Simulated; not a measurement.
# W(100) / 1 × (1 V(100), 1 W(100)) / W(100): do interface resistances add?, part 2 of 3

Aim: resistance against the number of bilayers, first W(100) / 1 × (1 V(100), 1 W(100)) / W(100).

unnamed code; plane-wave DFT, PBE, PAW files; ballistic transport by layer matching (Landauer), zero bias; PAW set soft_1 (the session's first sound run).

So far. Step 2 (With 1 film): The lead's potential steps by 2.6 meV from period to period, small in itself. The program estimates the junction's conductance to 6.7 % from the k-mesh, 0.6 % from the leads' distance from neutral and 0.7 % from their steps. Step 3 (With 2 films, bilayers 2): The conductance of the junction is 5.4e14 S/m², 20 % under the 6.8e14 S/m² of the last finished run.

### Step 4. With 4 films, k-mesh 12×12×1, bilayers 4

The stack now holds 4 films; the k-mesh follows the cell, and the energies span -0.27 to 0.27 eV.

System of this step: W(100) / 4 × (1 V(100), 1 W(100)) / W(100). The cell holds 18 atoms: 14 W and 4 V. Cell: a = 3.165 Å, b = 3.165 Å, c = 27.686 Å, α = 90.0°, β = 90.0°, γ = 90.0°. It derives from W and V. Regions: lead, 11 atoms (11 W); films, 7 atoms (4 V and 3 W). The structure is stacked along c, and the current runs across the ab planes.

Input file input.yaml:

```yaml
crystal:
  lattice:
    - [3.1648, 0.0, 0.0]
    - [0.0, 3.1648, 0.0]
    - [0.0, 0.0, 27.6863905127]
  atoms:
    - { symbol: W, position: [0.0, 0.0, 0.0285772174] }
    - { symbol: W, position: [0.5, 0.5, 0.0857316521] }
    - { symbol: W, position: [0.0, 0.0, 0.1428860869] }
    - { symbol: W, position: [0.5, 0.5, 0.2000405216] }
    - { symbol: W, position: [0.0, 0.0, 0.2571949564] }
    - { symbol: V, position: [0.5, 0.5, 0.3107519129] }
    - { symbol: W, position: [0.0, 0.0, 0.3643088695] }
    - { symbol: V, position: [0.5, 0.5, 0.4178658261] }
    - { symbol: W, position: [0.0, 0.0, 0.4714227826] }
    - { symbol: V, position: [0.5, 0.5, 0.5249797392] }
    - { symbol: W, position: [0.0, 0.0, 0.5785366958] }
    - { symbol: V, position: [0.5, 0.5, 0.6320936523] }
    - { symbol: W, position: [0.0, 0.0, 0.6856506089] }
    - { symbol: W, position: [0.5, 0.5, 0.7428050436] }
    - { symbol: W, position: [0.0, 0.0, 0.7999594784] }
    - { symbol: W, position: [0.5, 0.5, 0.8571139131] }
    - { symbol: W, position: [0.0, 0.0, 0.9142683479] }
    - { symbol: W, position: [0.5, 0.5, 0.9714227826] }
kpoints:
  mp_grid: { grid: [12, 12, 1] }
hamiltonian:
  xc: pbe
  pseudopotentials: { kind: paw, paw: { folder: soft_1 } }
scf:
  occupations: { method: fermi_dirac, width: 0.1 }
output:
  transmission:
    leads: [[0, 1]]
    kmesh: [24, 24]
    e_range: [-0.27, 0.27]
    de: 0.036
  write_potential: true
  write_density: true
  volumetric_format: npy
```

Started as:

```
$ dft run input.yaml --threads 4 --pin off --max-ram 8192MiB --backend cpu --events-out ev --progress --plain --runs-dir out
```

Numbers of over 12 decimals in the logs are rounded to 6 here.

Output:

```text
[...]
Crystal: 18 atoms, lattice volume = 277.306 Å³
Basis set: ecut = 420 eV, 5461 PW (Γ)
Bands: 149, of which v1, the nominal top of the filled ones, is band 124 counted from 1 (123 counted from 0)
Symmetry: 16 space group operations
[...]
k-points: 28 of 144
[...]
--- Transmission ---
  basis      : 89 plane waves across, 35 finite elements along
  points     : 91, standing for a mesh of 24 x 24
[...]
filled         : 27.8 meV under the level at which it is neutral
    channels       : 1.246528e0 a spin
[...]
slowest decay  : 0.0177 /Å at (0.2917, 0.2500)
  junction   : crystal 0 to crystal 0, -0.70 to 25.41 Å
    transmission   : 6.107809e-1 a spin
[...]
resistance     : 1.0304e-3 Ω µm² beyond half of each lead's own
[key lines of the parts left out:]
SCF converged after 12 iterations
Free energy (F): -157053.300035 eV
Fermi energy:    20.974560 eV
```

The job ended after 86 s (4 threads of Intel Xeon 6975P-C (Granite Rapids), shared host; peak memory 1.7 GiB; 4.9 min of CPU time).

This step gave:

- free energy: -157053.3000 eV
- energy at zero smearing: -157053.1444 eV
- Fermi energy: 20.97 eV
- step of the lead's potential: 6.2 meV
- ballistic conductance of the lead: 9.47e14 S/m²
- estimated errors of the lead's conductance: 0, 6.7, 2.3 % (band edges, k-mesh, distance from neutral)
- lead conductance per cell: 1.224 G₀
- conductance of the junction: 4.79e14 S/m²
- junction conductance per cell: 0.6196 G₀
- estimated errors of the junction's conductance: 0, 0, 8.6, 2.3, 1.4 % (energy step, band edges, k-mesh, leads' steps, distance from neutral)
- area resistance that the stack adds (contact term taken off, spin by spin): 1.030 fΩ m²

Per spin. The transmission, zone mean by energy, zero at the Fermi level:

```
energy (eV)  transmission, zone mean
     -0.270                    0.742
     -0.234                    0.730
     -0.198                    0.714
     -0.162                    0.706
     -0.126                    0.687
     -0.090                    0.654
     -0.054                    0.640
     -0.018                    0.622
      0.018                    0.611
      0.054                    0.590
      0.090                    0.587
      0.126                    0.599
      0.162                    0.607
      0.198                    0.619
      0.234                    0.628
      0.270                    0.626
```

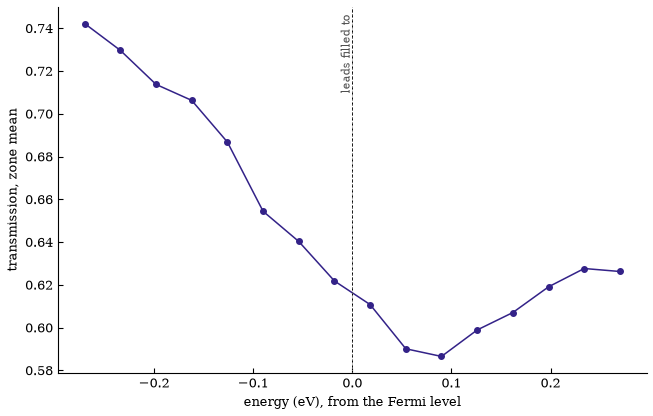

Transmission, zone mean, plotted against energy.

The conductance of the junction is 4.8e14 S/m², 12 % under the 5.4e14 S/m² of the last finished run, no more than the error estimates, leads' steps apart, of 7.6 and 8.6 % together.

### Step 5. With 6 films, k-mesh 12×12×1, bilayers 6

The stack now holds 6 films; the k-mesh follows the cell, and the energies span -0.27 to 0.27 eV.

System of this step: W(100) / 6 × (1 V(100), 1 W(100)) / W(100). The cell holds 22 atoms: 16 W and 6 V. Cell: a = 3.165 Å, b = 3.165 Å, c = 33.618 Å, α = 90.0°, β = 90.0°, γ = 90.0°. It derives from W and V. Regions: lead, 11 atoms (11 W); films, 11 atoms (6 V and 5 W). The structure is stacked along c, and the current runs across the ab planes.

input.yaml, the sections that differ from step 4:

```yaml
crystal:
  lattice:
    - [3.1648, 0.0, 0.0]
    - [0.0, 3.1648, 0.0]
    - [0.0, 0.0, 33.617585769]
  atoms:
    - { symbol: W, position: [0.0, 0.0, 0.023535301] }
    - { symbol: W, position: [0.5, 0.5, 0.070605903] }
    - { symbol: W, position: [0.0, 0.0, 0.117676505] }
    - { symbol: W, position: [0.5, 0.5, 0.164747107] }
    - { symbol: W, position: [0.0, 0.0, 0.211817709] }
    - { symbol: V, position: [0.5, 0.5, 0.2559255407] }
    - { symbol: W, position: [0.0, 0.0, 0.3000333723] }
    - { symbol: V, position: [0.5, 0.5, 0.344141204] }
    - { symbol: W, position: [0.0, 0.0, 0.3882490357] }
    - { symbol: V, position: [0.5, 0.5, 0.4323568673] }
    - { symbol: W, position: [0.0, 0.0, 0.476464699] }
    - { symbol: V, position: [0.5, 0.5, 0.5205725307] }
    - { symbol: W, position: [0.0, 0.0, 0.5646803623] }
    - { symbol: V, position: [0.5, 0.5, 0.608788194] }
    - { symbol: W, position: [0.0, 0.0, 0.6528960257] }
    - { symbol: V, position: [0.5, 0.5, 0.6970038573] }
    - { symbol: W, position: [0.0, 0.0, 0.741111689] }
    - { symbol: W, position: [0.5, 0.5, 0.788182291] }
    - { symbol: W, position: [0.0, 0.0, 0.835252893] }
    - { symbol: W, position: [0.5, 0.5, 0.882323495] }
    - { symbol: W, position: [0.0, 0.0, 0.929394097] }
    - { symbol: W, position: [0.5, 0.5, 0.976464699] }
# kpoints, hamiltonian, scf, output: as in step 4
```

Output:

```text
[...]
Crystal: 22 atoms, lattice volume = 336.712 Å³
Basis set: ecut = 420 eV, 6641 PW (Γ)
Bands: 182, of which v1, the nominal top of the filled ones, is band 151 counted from 1 (150 counted from 0)
Symmetry: 16 space group operations
[...]
k-points: 28 of 144
[...]
--- Transmission ---
  basis      : 89 plane waves across, 44 finite elements along
  points     : 91, standing for a mesh of 24 x 24
[...]
filled         : 45.4 meV under the level at which it is neutral
    channels       : 1.218750e0 a spin
[...]
slowest decay  : 0.0268 /Å at (0.2917, 0.2500)
  junction   : crystal 0 to crystal 0, -0.70 to 31.34 Å
    transmission   : 6.526627e-1 a spin
[...]
resistance     : 9.2840e-4 Ω µm² beyond half of each lead's own
[key lines of the parts left out:]
SCF converged after 12 iterations
Free energy (F): -183650.191859 eV
Fermi energy:    20.629668 eV
```

Wall time 1.8 min (4 threads); peak memory 2.2 GiB; 6 min of CPU time.

This step gave:

* free energy: -183650.1919 eV
* energy at zero smearing: -183649.9776 eV
* Fermi energy: 20.63 eV
* step of the lead's potential: 5.2 meV
* ballistic conductance of the lead: 9.34e14 S/m²
* estimated errors of the lead's conductance: 0.1, 6.6, 3.7 % (band edges, k-mesh, distance from neutral)
* lead conductance per cell: 1.208 G₀
* conductance of the junction: 5.00e14 S/m²
* junction conductance per cell: 0.6469 G₀
* estimated errors of the junction's conductance: 0.2, 0.1, 8.9, 2, 3.5 % (energy step, band edges, k-mesh, leads' steps, distance from neutral)
* area resistance that the stack adds (contact term taken off, spin by spin): 0.9284 fΩ m²

Per spin. The transmission, zone mean by energy, zero at the Fermi level:

```
energy (eV)  transmission, zone mean
     -0.270                    0.764
     -0.234                    0.752
     -0.198                    0.743
     -0.162                    0.728
     -0.126                    0.708
     -0.090                    0.704
     -0.054                    0.682
     -0.018                    0.658
      0.018                    0.653
      0.054                    0.638
      0.090                    0.595
      0.126                    0.567
      0.162                    0.561
      0.198                    0.563
      0.234                    0.580
      0.270                    0.592
```

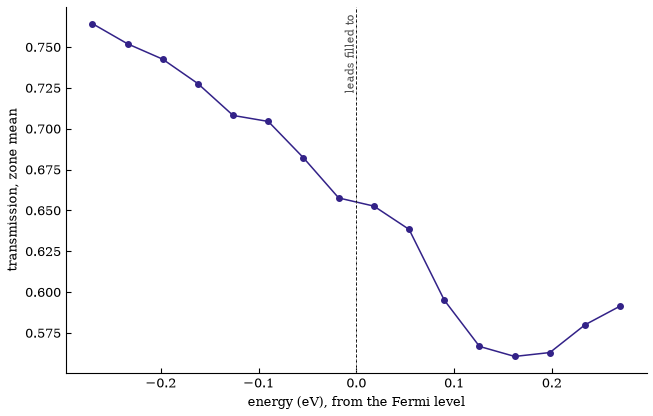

Transmission, zone mean against energy.

The conductance of the junction is 5.0e14 S/m², 4.4 % over the 4.8e14 S/m² of the last finished run, within the error estimates, leads' steps apart, of 8.6 and 8.9 %.

### Step 6. With 8 films, k-mesh 12×12×1, bilayers 8

The stack now holds 8 films; the k-mesh follows the cell, and the energies span -0.27 to 0.27 eV.

System of this step: W(100) / 8 × (1 V(100), 1 W(100)) / W(100). The cell holds 26 atoms: 18 W and 8 V. Its edges and angles: a = 3.165 Å, b = 3.165 Å, c = 39.549 Å, α = 90.0°, β = 90.0°, γ = 90.0°. It derives from W and V. Regions: lead, 11 atoms (11 W); films, 15 atoms (8 V and 7 W). The structure is stacked along c, and the current runs across the ab planes.

Input file input.yaml:

```yaml
crystal:
  lattice:
    - [3.1648, 0.0, 0.0]
    - [0.0, 3.1648, 0.0]
    - [0.0, 0.0, 39.5487810254]
  atoms:
    - { symbol: W, position: [0.0, 0.0, 0.0200056735] }
    - { symbol: W, position: [0.5, 0.5, 0.0600170205] }
    - { symbol: W, position: [0.0, 0.0, 0.1000283674] }
    - { symbol: W, position: [0.5, 0.5, 0.1400397144] }
    - { symbol: W, position: [0.0, 0.0, 0.1800510614] }
    - { symbol: V, position: [0.5, 0.5, 0.2175439695] }
    - { symbol: W, position: [0.0, 0.0, 0.2550368777] }
    - { symbol: V, position: [0.5, 0.5, 0.2925297858] }
    - { symbol: W, position: [0.0, 0.0, 0.3300226939] }
    - { symbol: V, position: [0.5, 0.5, 0.3675156021] }
    - { symbol: W, position: [0.0, 0.0, 0.4050085102] }
    - { symbol: V, position: [0.5, 0.5, 0.4425014184] }
    - { symbol: W, position: [0.0, 0.0, 0.4799943265] }
    - { symbol: V, position: [0.5, 0.5, 0.5174872347] }
    - { symbol: W, position: [0.0, 0.0, 0.5549801428] }
    - { symbol: V, position: [0.5, 0.5, 0.5924730509] }
    - { symbol: W, position: [0.0, 0.0, 0.6299659591] }
    - { symbol: V, position: [0.5, 0.5, 0.6674588672] }
    - { symbol: W, position: [0.0, 0.0, 0.7049517754] }
    - { symbol: V, position: [0.5, 0.5, 0.7424446835] }
    - { symbol: W, position: [0.0, 0.0, 0.7799375916] }
    - { symbol: W, position: [0.5, 0.5, 0.8199489386] }
    - { symbol: W, position: [0.0, 0.0, 0.8599602856] }
    - { symbol: W, position: [0.5, 0.5, 0.8999716326] }
    - { symbol: W, position: [0.0, 0.0, 0.9399829795] }
    - { symbol: W, position: [0.5, 0.5, 0.9799943265] }
kpoints:
  mp_grid: { grid: [12, 12, 1] }
hamiltonian:
  xc: pbe
  pseudopotentials: { kind: paw, paw: { folder: soft_1 } }
scf:
  occupations: { method: fermi_dirac, width: 0.1 }
output:
  transmission:
    leads: [[0, 1]]
    kmesh: [24, 24]
    e_range: [-0.27, 0.27]
    de: 0.036
  write_potential: true
  write_density: true
  volumetric_format: npy
```

Output:

```text
[...]
Crystal: 26 atoms, lattice volume = 396.119 Å³
Basis set: ecut = 420 eV, 7789 PW (Γ)
Bands: 214, of which v1, the nominal top of the filled ones, is band 178 counted from 1 (177 counted from 0)
Symmetry: 16 space group operations
[...]
k-points: 28 of 144
[...]
--- Transmission ---
  basis      : 89 plane waves across, 57 finite elements along
  points     : 91, standing for a mesh of 24 x 24
[...]
filled         : 25.4 meV under the level at which it is neutral
    channels       : 1.246528e0 a spin
[...]
slowest decay  : 0.0162 /Å at (0.2917, 0.2917)
  junction   : crystal 0 to crystal 0, -0.70 to 37.27 Å
    transmission   : 6.290381e-1 a spin
[...]
resistance     : 1.0620e-3 Ω µm² beyond half of each lead's own
[key lines of the parts left out:]
SCF converged after 12 iterations
Free energy (F): -210247.103711 eV
Fermi energy:    20.416920 eV
```

The job ended after 2.3 min (4 threads; peak memory 2.9 GiB).

This step gave:

```yaml
free_energy: -210247.1037 eV
energy_at_zero_smearing: -210246.8425 eV
fermi_energy: 20.42 eV
step_of_the_lead_s_potential: 5.4 meV
ballistic_conductance_of_the_lead: 9.49e14 S/m²
estimated_errors_of_the_lead_s_conductance: 0, 6.7, 2.1 % (band edges, k-mesh, distance from neutral)
lead_conductance_per_cell: 1.226 G₀
conductance_of_the_junction: 4.73e14 S/m²
junction_conductance_per_cell: 0.6110 G₀
estimated_errors_of_the_junction_s_conductance: 0.2, 0, 9.3, 2.4, 2 % (energy step, band edges, k-mesh, leads' steps, distance from neutral)
area_resistance_that_the_stack_adds_contact_term_taken_off_spin_by_spin: 1.062 fΩ m²
```

Per spin. Table of transmission, zone mean by energy, zero at the Fermi level:

```
energy (eV)  transmission, zone mean
     -0.270                    0.724
     -0.234                    0.732
     -0.198                    0.713
     -0.162                    0.715
     -0.126                    0.694
     -0.090                    0.665
     -0.054                    0.627
     -0.018                    0.618
      0.018                    0.629
      0.054                    0.585
      0.090                    0.556
      0.126                    0.565
      0.162                    0.581
      0.198                    0.583
      0.234                    0.585
      0.270                    0.584
```

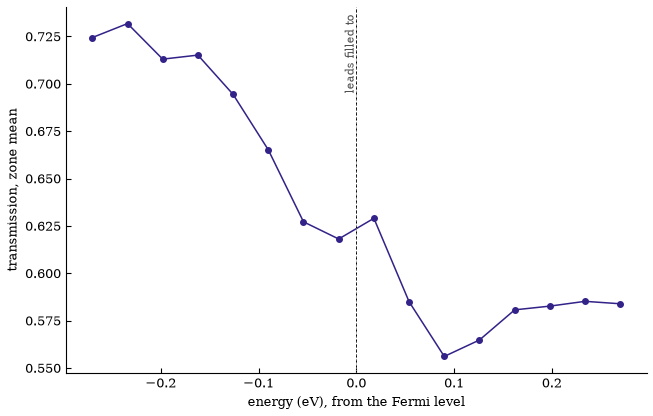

Transmission, zone mean, plotted against energy.

The conductance of the junction is 4.7e14 S/m², 5.5 % under the 5.0e14 S/m² of the last finished run, within the error estimates, leads' steps apart, of 8.9 and 9.3 %.

### Step 7. The ladder

Times are for 4 threads of Intel Xeon 6975P-C (Granite Rapids), shared host. Results by setting:

```
no.  bilayers  area resistance that the stack adds (contact term taken off, spin by spin) (fΩ m²)  conductance of the junction (S/m²)     time  memory (GiB)
  1         1                                                                              0.4141                             6.80e14    2 min           1.2
  2         2                                                                              0.7812                             5.43e14     66 s           1.5
  3         4                                                                               1.030                             4.79e14     86 s           1.7
  4         6                                                                              0.9284                             5.00e14  1.8 min           2.2
  5         8                                                                               1.062                             4.73e14  2.3 min           2.9
```

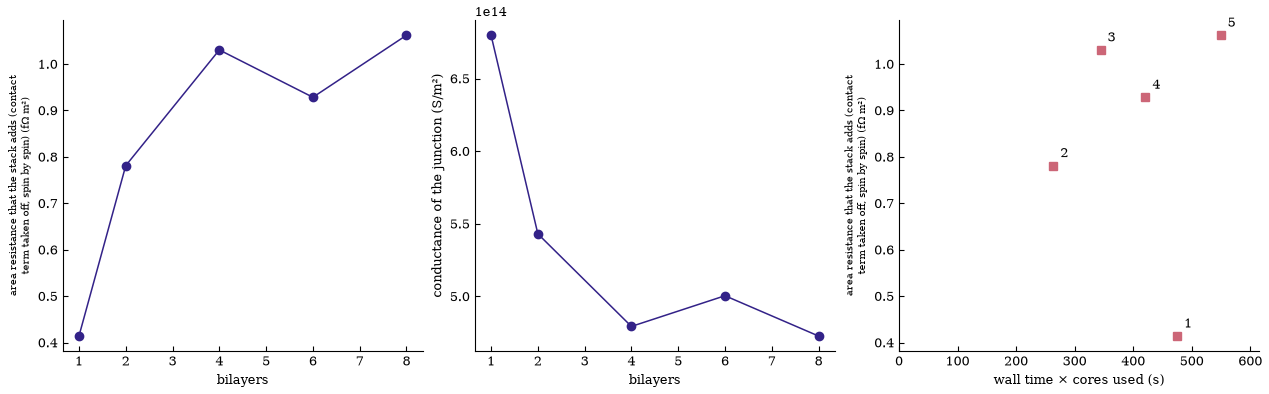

The series as plots; the last panel sets the first result against cost, with the runs numbered as in the table.

[end of part 2 of 3]

[Logs are printed without paths, hosts, clocks, repeated set-up lines and the standing remarks that a program may print on its own settings, such as how far it seeks lower states.]

[Hosts, paths, dates, database ids (printed as entryN), source tags and the programs' standing remarks are cut or masked in the printed files.]
